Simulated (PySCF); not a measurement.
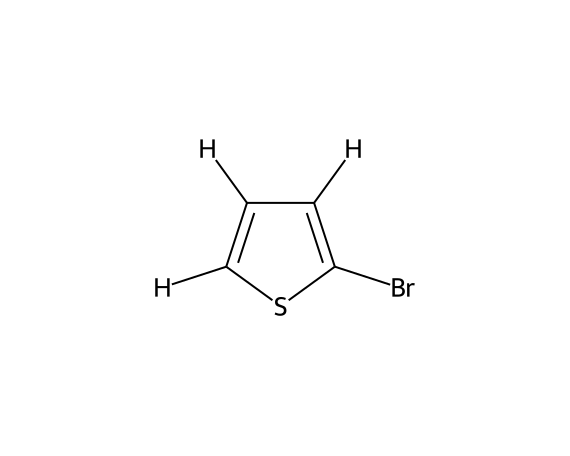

Structural formula above. The computed structure is the end point of a GFN2-xTB optimisation. No frequency run is at hand to confirm it as a minimum.

Describe the 3D structure.

It has 9 atoms: 4 carbon, 3 hydrogen, 1 bromine and 1 sulfur (C4H3BrS). SMILES: `Brc1cccs1`. Independent rings (smallest set): 1 of 5 members, 1 of them aromatic. Among its groups: C–Br bond. This geometry has Cs symmetry. All atoms lie on one plane. Coordination: 4 C trigonal planar; 1 S bent.

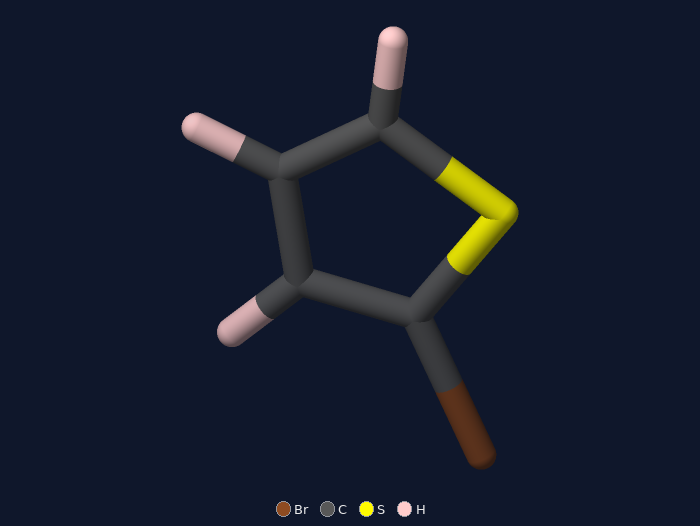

Timing: the TDDFT PBE0/def2-SVPD run behind this (9 atoms in its input) took 14 s (wall time) on one thread (processor not recorded).
